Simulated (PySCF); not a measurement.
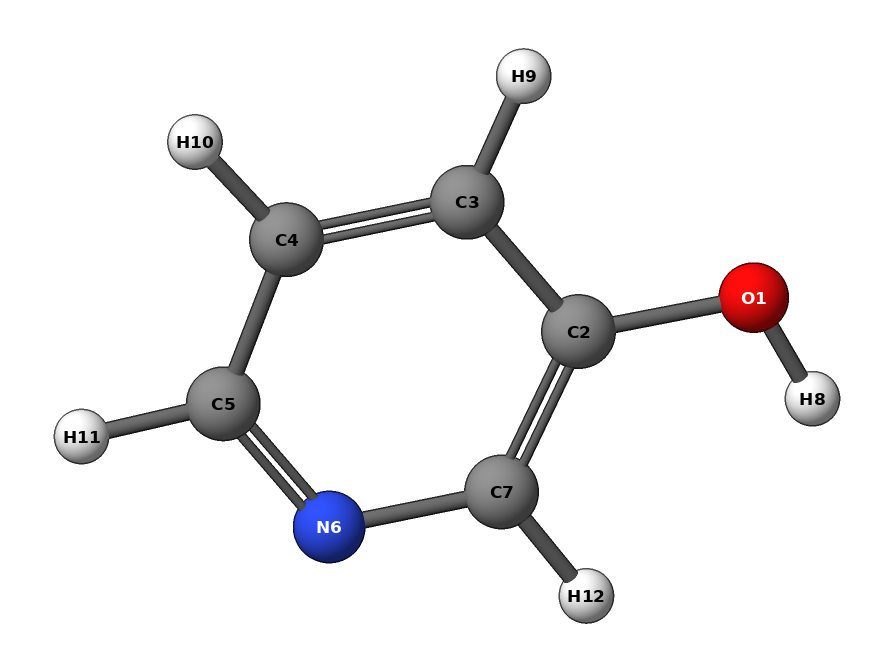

The questions are on isotropic NMR shieldings of the H atoms. The computed structure is the end point of a PBE0-D3(BJ)/def2-SVP optimisation. No frequency run is at hand to confirm it as a minimum. Method: GIAO LDA/pcSseg-1 NMR shielding, non-relativistic, gas phase (PySCF 2.14.0).

Question: Which H atom is the most shielded (lowest chemical shift)?

Answer: H8 (26.74 ppm).

Question: Which H atom is the least shielded (highest chemical shift)?

Answer: H11 (22.50 ppm).

Question: How wide is the range of H shifts?

Answer: 4.24 ppm.

List the isotropic NMR shieldings of the H atoms.

| atom | σ (ppm) |
| --- | --- |
| H8 | 26.74 |
| H9 | 23.71 |
| H10 | 23.73 |
| H11 | 22.50 |
| H12 | 22.67 |

The LDA/pcSseg-1 NMR shielding run behind this (12 atoms in its input) needed 22 s of wall time on one thread (processor not recorded).
